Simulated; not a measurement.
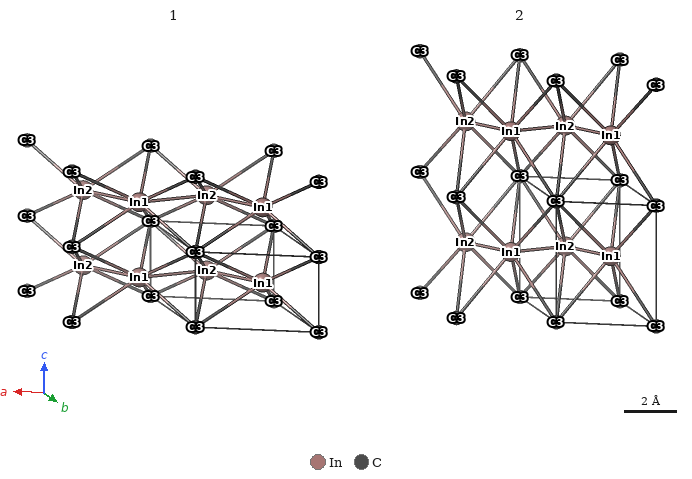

Two geometries of crystalline In$_{2}$C (a generated structure, set up in P6/mmm) (coarse preliminary run), drawn at one scale. One is the start of a relaxation, the other its converged end. The picture is a ball-and-stick view of the cell of the calculation, repeated 2 × 1 × 2 with one cell outlined, seen from a free direction.

Computed with an electronic-structure code, DFT PBE, scalar-relativistic, plane waves, PAW. (plane-wave cutoff 420 eV; k-point mesh 6 × 6 × 4; occupations gaussian; smearing width 0.1 eV; collinear spin; cell and atoms relaxed; force threshold 0.04 eV/Å; at most 70 steps)

Question: Which of the two is the end point?

Answer: Structure 1 is the relaxed one. The energy falls by 1720 meV per atom in 12 accepted moves (15 points after the start). All forces vanish by symmetry, so only the cell relaxes. Pressure: 32.42 GPa at the start and −0.05 GPa at the end. The line search rejected the trial step at point 9 of the run. At 2 points the geometry stayed and the basis and grid were re-selected for the new cell (energy shift of 32.5 meV per atom at most each time). No atom moves by more than 0.005 Å relative to the cell. Cell: a = b 3.947 → 4.872 Å (+23.4 %), c 4.893 → 3.047 Å (−37.7 %). Volume −5.1 %. Some distances before and after: In1–In2 2.279 → 2.813 Å, In1–C3 3.344 → 3.199 Å. The space group stays P6/mmm (No. 191). The program noted that the starting moments weren't kept. The run may lie on a higher electronic state than the lowest, so the end point isn't shown to be the ground-state structure. Cost: 42 s on 1 thread of AMD EPYC 9R14 (Zen 4), on a shared host, peak memory 0.42 GiB.
